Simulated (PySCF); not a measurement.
## Electronic structure of C5H13NSi3 in real space

The calculation's input:

```
{"job": {"kind": "nmr", "xc": "PBE0", "basis": "pcSseg-1"}, "charge": 0, "multiplicity": 1}
C     -2.691440    -0.281059    -1.341594
C     -2.288547    -0.361964     0.125551
Si    -0.444988    -0.774612     0.344594
C      0.213543    -0.558501     2.131985
Si     1.334851     0.907738     1.634102
C      0.732653     0.667610    -0.187103
Si     2.033584     0.287150    -1.496042
C      2.921427    -1.253490    -0.920601
N      3.458848    -2.196872    -0.554004
H     -3.752133    -0.057586    -1.445433
H     -2.492251    -1.224636    -1.844004
H     -2.127851     0.497221    -1.851498
H     -2.519872     0.585566     0.614290
H     -2.895407    -1.120660     0.620641
H     -0.140873    -2.069003    -0.281423
H      0.768194    -1.420984     2.487620
H     -0.535074    -0.334776     2.886305
H      0.937442     2.202188     2.197869
H      2.767252     0.698945     1.841268
H      0.175133     1.539984    -0.533555
H      3.068220     1.322406    -1.619045
H      1.466880    -0.042144    -2.810771
```

Command:

```sh
OMP_NUM_THREADS=1 python probes_run.py task.json out
```

Geometry: GFN2-xTB.

Level of theory: PBE0/pcSseg-1, SCF density, gas phase, non-relativistic (PySCF).

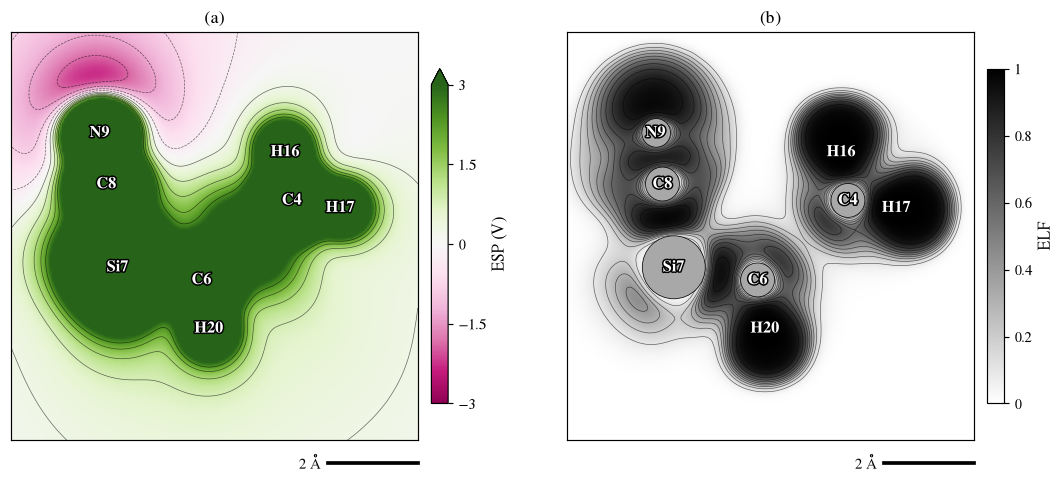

Figure 1. (a) molecular electrostatic potential; (b) electron localisation function on the plane of atoms Si7, C6 and H20. Grey discs cover the atomic cores in the ELF map.

> Read the bonding off the picture.

The section cuts through C, Si, N and H sites.
C–N (1.15 Å): the ELF peaks at about 0.85 between the atoms: a short, multiple covalent bond.
C–Si (1.87 Å): the ELF peaks at about 1 between the atoms (localised, covalent bonding).
C–H (1.09 Å): the ELF climbs to about 1 towards the hydrogen, as it does in any bond to H; a covalent bond by its length.
C–Si (1.88 Å): the ELF peaks at about 0.95 between the atoms; a covalent bond.
The ELF also peaks beside N9, away from the bonds: lone-pair regions.
In this plane, outside the dense part of the molecule, the potential is most negative (−2.3 V) near N9.

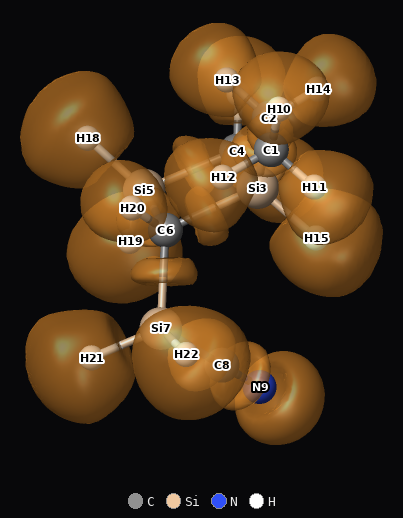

Figure 2. Isosurface of the electron localisation function at 0.8 (orange), seen at an oblique angle. Core shells and regions of very low density are left out.

> Where are the electrons localised?

At this value the surface marks out one region between bonded C–C atoms (shared pairs), one region between bonded C–N atoms (shared pairs), seven regions between bonded C–Si atoms (shared pairs), 13 regions around hydrogen nuclei and one lobe on N, pointing away from the bonds (lone pairs). Profiles from the grid: C–C (1.52 Å): the ELF peaks at about 0.95 between the atoms (a covalent bond).

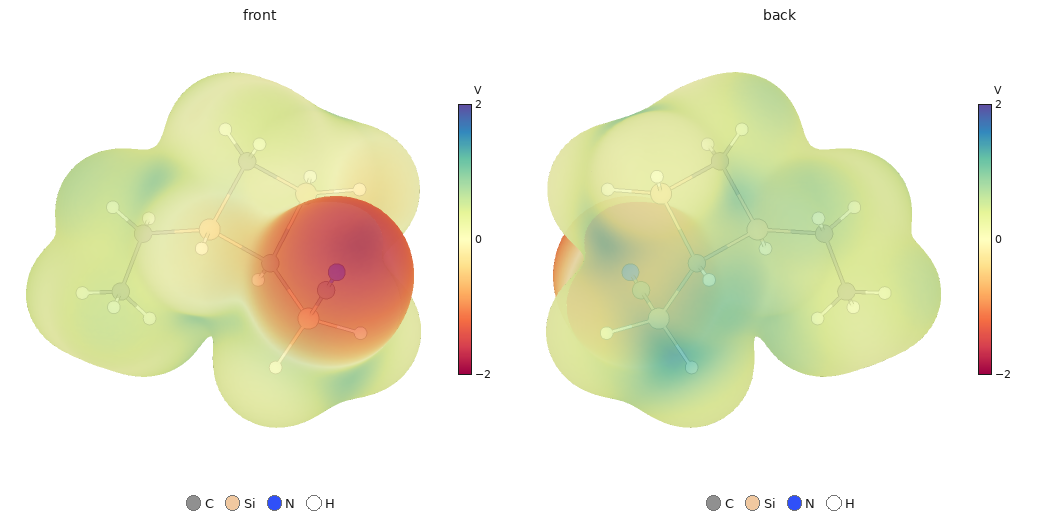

Figure 3. The molecular electrostatic potential painted on the density surface at 0.001 e/bohr³, seen from the front and from behind; the colour scale runs from red (negative) to blue (positive).

> Describe the electrostatic potential map.

The most negative region (about −1.7 V) lies over N9, the most positive (about +1.1 V) over Si7. N9 is a likely acceptor of a hydrogen bond.

Cost: the PBE0/pcSseg-1 NMR shielding run behind this (22 atoms in its input) took 2.2 min on one thread of Arm Neoverse N1, with a peak memory of 1.1 GiB. The host was shared with other jobs, which can slow a run.
